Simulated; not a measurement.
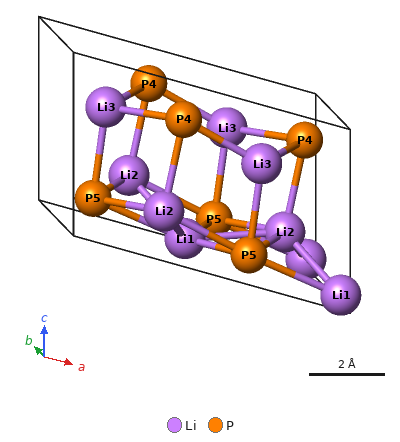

Fig. 1: The structure as given in the input (ball-and-stick view of the cell 2 times as large as that of the calculation, set on its symmetry axes, seen slightly off an axis; atoms are numbered from 1 in the order of the input).

Single-point calculation of Li3P2

System: Li3P2 (Cm, 5 atoms in the cell).
Method: DFT, PBE, plane waves, PAW, no spin polarisation.

The structure was built on a prototype by a generator; it need not be a known phase. Figures and captions count atoms from 1; the log counts them from 0 in places.

## The input
```yaml
crystal:
  lattice:
    - [4.0306484652, -2.1362643099, -0.0158623792]
    - [4.0306484652, 2.1362643099, -0.0158623792]
    - [-1.5850624022, 0.0, 4.8327815675]
  atoms:
    - { symbol: Li, position: [0.0346609462, 0.0346609462, 0.91646821] }
    - { symbol: Li, position: [0.6738410323, 0.6738410323, 0.7281050411] }
    - { symbol: Li, position: [0.3202213559, 0.3202213559, 0.3202332207] }
    - { symbol: P, position: [0.6023683313, 0.6023683313, 0.198181546] }
    - { symbol: P, position: [0.3661021888, 0.3661021888, 0.8370119823] }
basis:
  ecutwfc: 420
kpoints:
  mp_grid: { grid: [8, 8, 6] }
hamiltonian:
  xc: pbe
scf:
  occupations: { method: gaussian, width: 0.1 }
  eigensolver: { kind: davidson }
output:
  forces: true
  eigenvalues: true
  stress: true
```

Launch command:
```bash
dft run input.yaml --threads 1 --pin off --max-ram 2560MiB --backend cpu --events-out ev --progress --plain --runs-dir out
```

## Log
```
Engine: dft, x86_64-unknown-linux-gnu
Pseudopotentials: kind: paw
Pseudopotential: Li, paw, valence charge 3, recommended cutoff 420 eV (normal), Li.paw
Pseudopotential: P, paw, valence charge 5, recommended cutoff 420 eV (normal), P.paw
Functional definition: PBE
  parameter kappa = 0.804
  parameter beta = 0.06672455060314922
  exchange = pbe_x(kappa = kappa, mu = beta*pi^2/3)
  correlation = pbe_c(beta = beta)
Crystal: 5 atoms, lattice volume = 83.118 Å³
Basis set: ecut = 420 eV, 1635 PW (Γ), exchange–correlation on 64×64×72 points (8 copies of the dense FFT grid, shifted against one another)
Bands: 15, of which v1, the nominal top of the filled ones, is band 10 counted from 1 (9 counted from 0)
Symmetry: 2 space group operations
Space group: Cm (ITA 8), of the structure as read, at distance tolerance 4.4e-5 Å
k-points: 114 of 384 (time reversal used)
Non-local potential: Li, projectors of the file, l = 0: 3, l = 1: 2, l = 2: 1
Non-local potential: P, projectors of the file, l = 0: 2, l = 1: 2, l = 2: 2
PAW form: soft (Blöchl's): semilocal exchange-correlation on the pseudo side does not see the compensation charge
PAW one-centre angular grid: Li, 110 points (default); XC on 64 Gauss nodes
PAW one-centre angular grid: P, 110 points (default); XC on 64 Gauss nodes
Initial density: superposition of atomic densities (neutral atoms: chi_scale 0, normalization atom), corrected by the library's trained network
Initial wavefunctions: pseudopotential atomic-orbital guess
Functional: x = pbe(κ = 0.804, μ = 0.2195149727645171), c = pbe(β = 0.06672455060314922)
SCF iter   1: F=—  HF=-2127.977473 eV  |F-HF|=—  |Δ(HF+E_count)|=         —  Δρ=3.04e-3  dr2=1.30e-2  ethr=1.77e-3  ⟨swp⟩=11.8  Hψ=9835  notcnv=0
preconditioner: auto → Kerker (q_TF=auto, 2.133 Å⁻¹)  [metal: Δε(μ)=0.036 eV  Ē_g=8.808 eV  σ=0.100 eV  W_gap=0.20  n_scr=14 (ndim 8)  ℏωp=14.7 eV  f_vac=0.002  D(μ)=1.56/eV (n_scr^D=10)]
SCF iter   2: F=—  HF=-2127.975870 eV  |F-HF|=—  |Δ(HF+E_count)|=   1.60e-3  Δρ=1.88e-3  dr2=5.63e-3  ethr=6.86e-5  ⟨swp⟩=2.5  Hψ=3003  notcnv=0  defer=15
iter 3 solved again at ethr=1.20e-6 eV; its pass at ethr=2.96e-5 eV (dr2=2.28e-4 eV) is discarded
SCF iter   3: F=—  HF=-2127.975406 eV  |F-HF|=—  |Δ(HF+E_count)|=   4.63e-4  Δρ=4.69e-4  dr2=2.37e-4  ethr=1.20e-6  ⟨swp⟩=3.0  Hψ=6439  notcnv=0  defer=1
SCF iter   4: F=—  HF=-2127.975528 eV  |F-HF|=—  |Δ(HF+E_count)|=   1.22e-4  Δρ=1.21e-4  dr2=2.91e-5  ethr=1.20e-6  ⟨swp⟩=3.0  Hψ=3025  notcnv=0  defer=1
SCF iter   5: F=—  HF=-2127.975566 eV  |F-HF|=—  |Δ(HF+E_count)|=   3.75e-5  Δρ=4.74e-5  dr2=3.63e-6  ethr=1.53e-7  ⟨swp⟩=3.0  Hψ=3277  notcnv=0
SCF iter   6: F=—  HF=-2127.975568 eV  |F-HF|=—  |Δ(HF+E_count)|=   2.48e-6  Δρ=1.73e-5  dr2=5.26e-7  ethr=1.91e-8  ⟨swp⟩=3.0  Hψ=3392  notcnv=0
SCF iter   7: F=-2127.975568 eV  HF=-2127.975568 eV  |F-HF|=4.07e-8  |Δ(HF+E_count)|=   1.29e-7  Δρ=6.57e-6  dr2=7.00e-8  ethr=2.77e-9  ⟨swp⟩=3.2  Hψ=3267  notcnv=0
the search or the solves at the SCF's close seem to have found levels that the self-consistency loop had missed (the run counts 1). By its estimate they hold under 1e-12 electrons; where the run keeps them, the occupations were computed again with them
SCF 1 converged in 7 iterations: F = -2127.975568 eV  dr2 = 7.00e-8
  Residual-converged pass: ⟨swp⟩=4.0  Hψ=4174  notcnv=0  max |occ|·‖R‖ = 6.6e-6 eV (tolerance 6.7e-6 eV)  dr2=6.94e-8  dr2_onsite=2.47e-9  max |Δocc| = 2.6e-8
  greatest PAW one-centre occupation: 1.000 electrons in one spin orbital (limit 2), on the Li atom at site 0 (counted from 0), in its partial waves of l = 0
```

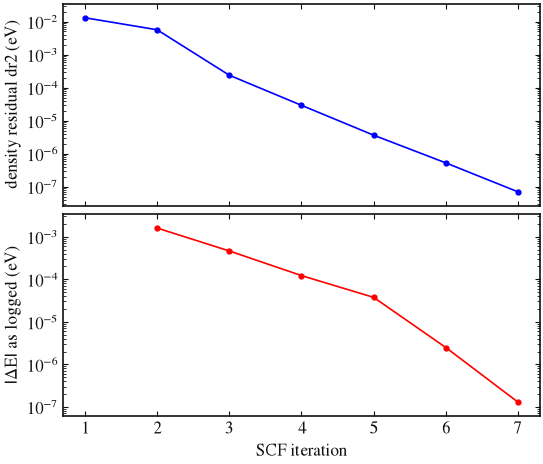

Fig. 2: Convergence of the self-consistent field: density residual dr2 and size of the energy change against the SCF iteration. The residual falls at every step.

```
SCF converged after 7 iterations
Free energy (F): -2127.975568 eV
Harris-Foulkes:  -2127.975568 eV  (|F-HF|=4.07e-8)
Internal energy: -2127.967439 eV  (E = F + TS)
E sigma→0 (E₀):  -2127.971504 eV
Entropy (-TS):   -0.008129 eV (-1.626 meV/atom)
Fermi energy:    3.897166 eV
--- Per-component energies (eV) ---
  E_band       = -261.355423
  E_kinetic    = 206.457439
  E_local      = -535.983955  (includes V_loc(G=0)·N_el)
  E_nonlocal   = -31.644954
  E_hartree    = 158.287283
  E_xc         = -155.519928
  E_vxc        = -163.431243  (∫ρ·V_xc dr)
  E_paw        = -1201.855103  (= ΣΔE_a)
  E_vpaw       = -53.328850  (= ΣTr[D̂ρ^β])
  E_aug_tail   = 0.000036  (compensation charges beyond the density's cutoff)
  E_ewald      = -567.708258
  E_smearing   = -0.008129  (= −TS)
  E_closure    = 0.000000  (closes the sum)
  Σ components = -2127.975568   (vs F -2127.975568, Δ=0.00e0)
--- Forces (eV/Å), atoms counted from 1 ---
  atom   1  Li    -0.01244123    -0.00000000     0.01811697
  atom   2  Li     0.02362819     0.00000000    -0.00078151
  atom   3  Li    -0.02825022    -0.00000000     0.00122190
  atom   4  P      0.03103858    -0.00000000    -0.01895823
  atom   5  P     -0.01396276     0.00000000     0.00037497
  max |Σ_I F_I| component: 2.59e-5 eV/Å
--- Stress (GPa, compression-positive) ---
        0.109141       0.000000       0.242871
        0.000000      -0.018348       0.000000
        0.242873       0.000000       0.011790
  P = ⅓ Tr σ = 0.0342 GPa (0.342 kbar)
--- Band table (eV; the first three rows and the last of 114) ---
  k-point 0: bands = ["-41.9102", "-41.8487", "-41.7776", "-8.0501", "-3.4995", "-0.2083", "1.8503", "1.9050", "2.3288", "3.5515", "6.6866", "7.1854", "8.2570", "9.0483", "9.1241"]
  k-point 1: bands = ["-41.9101", "-41.8488", "-41.7776", "-8.0084", "-3.7935", "0.2198", "1.7514", "1.7954", "2.5294", "3.7374", "6.7225", "7.3971", "8.2243", "8.5856", "8.7366"]
  k-point 2: bands = ["-41.9099", "-41.8490", "-41.7776", "-7.9178", "-4.2716", "0.9631", "1.5564", "1.7061", "2.9544", "4.1281", "6.4841", "7.5575", "8.0039", "8.0730", "8.7530"]
  k-point 113: bands = ["-41.9062", "-41.8524", "-41.7777", "-7.6770", "-4.1424", "-0.3798", "-0.0443", "1.1869", "3.7632", "4.6599", "6.3256", "7.5764", "9.2137", "10.6357", "10.8182"]
```

## Key numbers

| quantity | value |
| --- | --- |
| outcome | converged |
| space group (tolerance 0.01 Å) | Cm (8) |
| electrons treated | 19 |
| free energy | −2127.9756 eV |
| Fermi energy | 3.897 eV |
| gap on the k-point mesh | none (metallic) |
| pressure | 0.03 GPa |
| largest force (length of the vector) | 0.036 eV/Å |
| hardware | 1 thread of Intel Xeon (Sapphire Rapids), 176 GiB of memory available, shared host |
| wall time | 19 s |
| peak memory | 0.4 GiB |

Settings chosen away from the usual ones: scf.eigensolver.kind set to davidson; kpoints.mp_grid.grid set to [8, 8, 6] (from [10, 10, 8]). These settings are looser than, or depart from, a standard set-up, so the numbers are not reference values for this system.
